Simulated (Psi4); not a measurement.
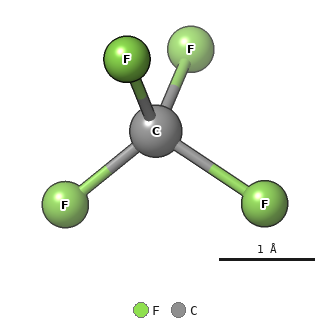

The structure as given in the input (ball-and-stick view, seen at a tilt).

CF$_{4}$: geometry relaxation (part 1 of 2)

System: CF$_{4}$, SMILES FC(F)(F)F.
Method: r2SCAN/pcseg-1, RKS (Psi4 1.11).

The atoms were displaced at random from an optimised geometry.

Input file (run_ase.py)
```python
import numpy as np
from ase.calculators.psi4 import Psi4
from ase import Atoms
from ase.optimize import LBFGS

atoms = Atoms(['F', 'C', 'F', 'F', 'F'], positions=[
    [-0.935243, 0.017624, 0.915435],
    [-0.076405, -0.056034, -0.006382],
    [1.182475, -0.539192, 0.449796],
    [-0.479195, -0.850186, -0.973453],
    [0.218786, 1.231413, -0.442347],
])
calc = Psi4(atoms=atoms, method='r2scan', basis='pcseg-1', memory='1600MB', num_threads=1, charge=0, multiplicity=1, label='calc', reference='rks')
atoms.calc = calc

opt = LBFGS(atoms)
done = opt.run(fmax=0.01, steps=60)
print('converged:', done)
for s, p in zip(atoms.symbols, atoms.positions):
    print(f'{s:2s} {p[0]:12.6f} {p[1]:12.6f} {p[2]:12.6f}')
```

Machine: 1 thread of Intel Xeon @ 2.50GHz (Skylake/Cascade Lake), 176 GiB of memory available, shared host.

Run as:
```bash
python run_ase.py
```

Log
```
gradient() will perform analytic gradient computation.

   => Loading Basis Set <=

    Name: PCSEG-1
    Role: ORBITAL
    Keyword: BASIS

         ---------------------------------------------------------
                                   SCF
                              RKS Reference
                        1 Threads,   1525 MiB Core
         ---------------------------------------------------------

  ==> Geometry <==

    Molecular point group: c1
    Full point group: C1

    Geometry (in Angstrom), charge = 0, multiplicity = 1:

       Center              X                  Y                   Z               Mass
    ------------   -----------------  -----------------  -----------------  -----------------
         F           -0.905355588119     0.043771658183     0.972083535251    18.998403162730
         C           -0.000003367315     0.000063417674     0.000003975125    12.000000000000
         F            1.137207654578    -0.496976640981     0.475347293286    18.998403162730
         F           -0.444080150770    -0.774489823919    -0.984493263130    18.998403162730
         F            0.212230211215     1.227654750083    -0.462940076223    18.998403162730

  Running in c1 symmetry.

  Rotational constants: A =      0.18842  B =      0.18838  C =      0.18833 [cm^-1]
  Rotational constants: A =   5648.70654  B =   5647.41660  C =   5646.13815 [MHz]
  Nuclear repulsion =  204.501508598565607

  Charge       = 0
  Multiplicity = 1
  Electrons    = 42
  Nalpha       = 21
  Nbeta        = 21

  ==> Algorithm <==

  SCF Algorithm Type is DF.
  DIIS enabled.
  MOM disabled.
  Fractional occupation disabled.
  Guess Type is SAD.
  Energy threshold   = 1.00e-08
  Density threshold  = 1.00e-08
  Integral threshold = 1.00e-12

  ==> Primary Basis <==

  Basis Set: PCSEG-1
    Blend: PCSEG-1
    Number of shells: 30
    Number of basis functions: 70
    Number of Cartesian functions: 75
    Spherical Harmonics?: true
    Max angular momentum: 2

  ==> DFT Potential <==

   => LibXC <=

    Version 7.1.2

   => Composite Functional: R2SCAN <=

    r2SCAN Meta-GGA XC Functional  (0.1021/acs.jpclett.0c02405)

    Deriv               =              1
    GGA                 =           TRUE
    Meta                =           TRUE

    Exchange Hybrid     =          FALSE
    MP2 Hybrid          =          FALSE

   => Exchange Functionals <=

    1.0000   XC_MGGA_X_R2SCAN

   => Correlation Functionals <=

    1.0000   XC_MGGA_C_R2SCAN

   => LibXC Density Thresholds  <==

    XC_MGGA_C_R2SCAN:  1.00E-15
    XC_MGGA_X_R2SCAN:  1.00E-11

   => Molecular Quadrature <=

    Radial Scheme          =       TREUTLER
    Pruning Scheme         =           NONE
    Nuclear Scheme         =       TREUTLER

    Blocking Scheme        =         OCTREE
    BS radius alpha        =              1
    Pruning alpha          =              1
    Radial Points          =             75
    Spherical Points       =            302
    Total Points           =         108890
    Total Blocks           =            882
    Max Points             =            254
    Max Functions          =             68
    Weights Tolerance      =       1.00E-15

   => Loading Basis Set <=

    Name: (PCSEG-1 AUX)
    Role: JKFIT
    Keyword: DF_BASIS_SCF

  ==> Integral Setup <==

  DFHelper Memory: AOs need 0.016 GiB; user supplied 0.631 GiB.
  SCF_SUBTYPE=INCORE selected. In-core MEM_DF algorithm will be used.
  Using in-core AOs.

  ==> MemDFJK: Density-Fitted J/K Matrices <==

    J tasked:                   Yes
    K tasked:                    No
    wK tasked:                   No
    Memory [MiB]:               646
    Algorithm:                 Core
    Schwarz Cutoff:           1E-12
    Mask sparsity (%):       0.2449
    Fitting Condition:        1E-10

   => Auxiliary Basis Set <=

  Basis Set: (PCSEG-1 AUX)
    Blend: DEF2-UNIVERSAL-JKFIT
    Number of shells: 125
    Number of basis functions: 383
    Number of Cartesian functions: 461
    Spherical Harmonics?: true
    Max angular momentum: 4

  Cached 100.0% of DFT collocation blocks in 0.487 [GiB].

  Minimum eigenvalue in the overlap matrix is 2.0644145809E-02.
  Reciprocal condition number of the overlap matrix is 5.3679207925E-03.
    Using symmetric orthogonalization.

  ==> Pre-Iterations <==

  SCF Guess: Superposition of Atomic Densities via on-the-fly atomic UHF (no occupation information).

   -------------------------
    Irrep   Nso     Nmo
   -------------------------
     A         70      70
   -------------------------
    Total      70      70
   -------------------------

  ==> Iterations <==

                           Total Energy        Delta E     RMS |[F,P]|

   @DF-RKS iter SAD:  -437.09817537548173   -4.37098e+02   0.00000e+00
   @DF-RKS iter   1:  -437.13549302767876   -3.73177e-02   7.53823e-03 DIIS/ADIIS
   @DF-RKS iter   2:  -437.02543069633668    1.10062e-01   1.13653e-02 DIIS/ADIIS
   @DF-RKS iter   3:  -437.21635677429987   -1.90926e-01   7.26054e-04 DIIS/ADIIS
   @DF-RKS iter   4:  -437.21738495070230   -1.02818e-03   7.34216e-05 DIIS
   @DF-RKS iter   5:  -437.21739337968859   -8.42899e-06   7.02409e-06 DIIS
   @DF-RKS iter   6:  -437.21739345558177   -7.58932e-08   3.06224e-07 DIIS
   @DF-RKS iter   7:  -437.21739345548343    9.83391e-11   3.93732e-07 DIIS
   @DF-RKS iter   8:  -437.21739345572439   -2.40959e-10   5.62920e-09 DIIS
  Energy and wave function converged.

  ==> Post-Iterations <==

   Electrons on quadrature grid:
      Ntotal   =   42.0000031309 ; deviation = 3.131e-06

    Orbital Energies [Eh]
    ---------------------

    Doubly Occupied:

       1A    -24.549946     2A    -24.549892     3A    -24.549875
       4A    -24.549861     5A    -10.387435     6A     -1.352560
       7A     -1.240756     8A     -1.240712     9A     -1.240679
      10A     -0.710178    11A     -0.614528    12A     -0.614513
      13A     -0.614497    14A     -0.475566    15A     -0.475517
      16A     -0.452452    17A     -0.452443    18A     -0.452425
      19A     -0.406786    20A     -0.406777    21A     -0.406760

    Virtual:

      22A      0.115184    23A      0.142380    24A      0.142471
      25A      0.142596    26A      0.367586    27A      0.367599
      28A      0.367614    29A      0.368373    30A      0.876288
      31A      0.876328    32A      0.941802    33A      0.941821
      34A      0.941845    35A      0.988871    36A      1.147286
      37A      1.147287    38A      1.147311    39A      1.279776
      40A      1.279808    41A      1.279853    42A      1.397997
      43A      1.398059    44A      1.818560    45A      1.818602
      46A      1.818790    47A      1.988448    48A      1.988492
      49A      1.988630    50A      2.352928    51A      2.352950
      52A      2.352986    53A      2.361775    54A      2.376232
      55A      2.376274    56A      2.406360    57A      2.406420
      58A      2.406509    59A      2.430828    60A      2.430914
      61A      2.431033    62A      2.804158    63A      2.804229
      64A      2.804345    65A      3.177517    66A      3.180930
      67A      3.181141    68A      3.367387    69A      3.367551
      70A      3.367687

    Final Occupation by Irrep:
              A
    DOCC [    21 ]
    NA   [    21 ]
    NB   [    21 ]

  @DF-RKS Final Energy:  -437.21739345572439

   => Energetics <=

    Nuclear Repulsion Energy =            204.5015085985656071
    One-Electron Energy =               -1013.5900518505467289
    Two-Electron Energy =                 418.9385621232460153
    DFT Exchange-Correlation Energy =     -47.0674123269892348
    Empirical Dispersion Energy =           0.0000000000000000
    VV10 Nonlocal Energy =                  0.0000000000000000
    Total Energy =                       -437.2173934557243911

Computation Completed

Properties will be evaluated at   0.000000,   0.000000,   0.000000 [a0]

Properties computed using the SCF density matrix

 Multipole Moments:

 ------------------------------------------------------------------------------------
     Multipole            Electronic (a.u.)      Nuclear  (a.u.)        Total (a.u.)
 ------------------------------------------------------------------------------------

 L = 1.  Multiply by 2.5417464519 to convert [e a0] to [Debye]
 Dipole X            :          0.0000859           -0.0000020            0.0000839
 Dipole Y            :          0.0001351            0.0000378            0.0001729
 Dipole Z            :         -0.0000204            0.0000024           -0.0000180
 Magnitude           :                                                    0.0001930

 ------------------------------------------------------------------------------------

	total time  =          8 seconds =       0.13 minutes

         ------------------------------------------------------------
                                   SCF GRAD
         ------------------------------------------------------------

  ==> Geometry <==

    Molecular point group: c1
    Full point group: C1

    Geometry (in Angstrom), charge = 0, multiplicity = 1:

       Center              X                  Y                   Z               Mass
    ------------   -----------------  -----------------  -----------------  -----------------
         F           -0.905355588119     0.043771658183     0.972083535251    18.998403162730
         C           -0.000003367315     0.000063417674     0.000003975125    12.000000000000
         F            1.137207654578    -0.496976640981     0.475347293286    18.998403162730
         F           -0.444080150770    -0.774489823919    -0.984493263130    18.998403162730
         F            0.212230211215     1.227654750083    -0.462940076223    18.998403162730

  Nuclear repulsion =  204.501508598565607

  ==> Basis Set <==

  Basis Set: PCSEG-1
    Blend: PCSEG-1
    Number of shells: 30
    Number of basis functions: 70
    Number of Cartesian functions: 75
    Spherical Harmonics?: true
    Max angular momentum: 2

  ==> DFJKGrad: Density-Fitted SCF Gradients <==

    Gradient:                    1
    J tasked:                  Yes
    K tasked:                   No
    wK tasked:                  No
    Integrals threads:           1
    Memory [MiB]:             1144
    Schwarz Cutoff:          1E-12
    Fitting Condition:       1E-10

   => Auxiliary Basis Set <=

  Basis Set: (PCSEG-1 AUX)
    Blend: DEF2-UNIVERSAL-JKFIT
    Number of shells: 125
    Number of basis functions: 383
    Number of Cartesian functions: 461
    Spherical Harmonics?: true
    Max angular momentum: 4

  ==> DFT Potential <==

   => LibXC <=

    Version 7.1.2

   => Composite Functional: R2SCAN <=

    r2SCAN Meta-GGA XC Functional  (0.1021/acs.jpclett.0c02405)

    Deriv               =              1
    GGA                 =           TRUE
    Meta                =           TRUE

    Exchange Hybrid     =          FALSE
    MP2 Hybrid          =          FALSE

   => Exchange Functionals <=

    1.0000   XC_MGGA_X_R2SCAN

   => Correlation Functionals <=

    1.0000   XC_MGGA_C_R2SCAN

   => LibXC Density Thresholds  <==

    XC_MGGA_C_R2SCAN:  1.00E-15
    XC_MGGA_X_R2SCAN:  1.00E-11

   => Molecular Quadrature <=

    Radial Scheme          =       TREUTLER
    Pruning Scheme         =           NONE
    Nuclear Scheme         =       TREUTLER

    Blocking Scheme        =         OCTREE
    BS radius alpha        =              1
    Pruning alpha          =              1
    Radial Points          =             75
    Spherical Points       =            302
    Total Points           =         108890
    Total Blocks           =            882
    Max Points             =            254
    Max Functions          =             68
    Weights Tolerance      =       1.00E-15

  -Total Gradient:
     Atom            X                  Y                   Z
    ------   -----------------  -----------------  -----------------
       1        0.000024342056    -0.000144486837     0.000011444477
       2        0.000031066713     0.000045582158     0.000003884926
       3       -0.000141246399     0.000049995902    -0.000051215143
       4       -0.000134719303     0.000085438309    -0.000070109899
       5        0.000127209594    -0.000086683682    -0.000049883777

	total time  =          1 seconds =       0.02 minutes
```

Standard output
```
Step     Time          Energy          fmax
LBFGS:    0 01:00:41   -11896.968326        4.876950
LBFGS:    1 01:00:51   -11897.235510        0.896638
LBFGS:    2 01:01:03   -11897.265707        0.472325
LBFGS:    3 01:01:17   -11897.281016        0.371549
LBFGS:    4 01:01:26   -11897.288358        0.280300
LBFGS:    5 01:01:34   -11897.291188        0.115905
LBFGS:    6 01:01:42   -11897.291431        0.039758
LBFGS:    7 01:01:52   -11897.291340        0.029710
LBFGS:    8 01:02:00   -11897.291446        0.017326
LBFGS:    9 01:02:08   -11897.291012        0.027064
LBFGS:   10 01:02:16   -11897.291688        0.020363
LBFGS:   11 01:02:24   -11897.292079        0.019348
LBFGS:   12 01:02:33   -11897.291192        0.010035
LBFGS:   13 01:02:41   -11897.292407        0.020513
LBFGS:   14 01:02:50   -11897.291656        0.015756
LBFGS:   15 01:02:59   -11897.292540        0.027332
LBFGS:   16 01:03:11   -11897.291774        0.017962
LBFGS:   17 01:03:20   -11897.291624        0.052658
LBFGS:   18 01:03:29   -11897.291587        0.017889
LBFGS:   19 01:03:38   -11897.291740        0.035072
LBFGS:   20 01:03:46   -11897.291543        0.016264
LBFGS:   21 01:03:54   -11897.291767        0.021985
LBFGS:   22 01:04:02   -11897.291813        0.013296
LBFGS:   23 01:04:11   -11897.291183        0.026014
LBFGS:   24 01:04:20   -11897.291133        0.020034
LBFGS:   25 01:04:29   -11897.291247        0.018940
LBFGS:   26 01:04:37   -11897.291323        0.012186
LBFGS:   27 01:04:46   -11897.291270        0.008960
converged: True
F     -0.923358     0.004493     0.960859
C     -0.018006    -0.039215    -0.011220
F      1.119205    -0.536255     0.464123
F     -0.462082    -0.813768    -0.995717
F      0.194228     1.188376    -0.474164
```

Trajectory as extended XYZ (Å, eV, eV/Å), 28 frames, from step=0 to step=27
```
5
Properties=species:S:1:pos:R:3:forces:R:3 step=0 energy=-11896.96842
F    -0.9352    0.0176    0.9154   -1.4022  -0.1492   1.8872
C    -0.0764   -0.0560   -0.0064    4.5716   1.1122  -1.2839
F     1.1825   -0.5392    0.4498   -2.4004   0.4842  -0.4168
F    -0.4792   -0.8502   -0.9735   -0.0095   0.3178  -0.2437
F     0.2188    1.2314   -0.4423   -0.7527  -1.7662   0.0406
5
Properties=species:S:1:pos:R:3:forces:R:3 step=1 energy=-11897.23561
F    -0.9501    0.0168    0.9410    0.8292  -0.1460  -0.2872
C    -0.0059   -0.0389   -0.0261   -0.3247  -0.0237   0.8354
F     1.1534   -0.5310    0.4424   -0.7661   0.1281  -0.0661
F    -0.4742   -0.8444   -0.9783    0.3976   0.5458  -0.0952
F     0.2132    1.2074   -0.4432   -0.1232  -0.4907  -0.3944
5
Properties=species:S:1:pos:R:3:forces:R:3 step=2 energy=-11897.26580
F    -0.9401    0.0146    0.9398    0.4159  -0.1196   0.1120
C    -0.0057   -0.0380   -0.0150   -0.4322  -0.0563   0.1460
F     1.1402   -0.5287    0.4419   -0.1863  -0.0759   0.2138
F    -0.4687   -0.8365   -0.9791    0.2630   0.3772  -0.1080
F     0.2107    1.1988   -0.4478   -0.0877  -0.1427  -0.3513
```

Time and hardware: the Psi4 run behind this (5 atoms in its input) took 4.3 min of wall time on one thread of Intel Xeon Platinum 8259CL (Skylake/Cascade Lake). The machine was shared with other jobs.
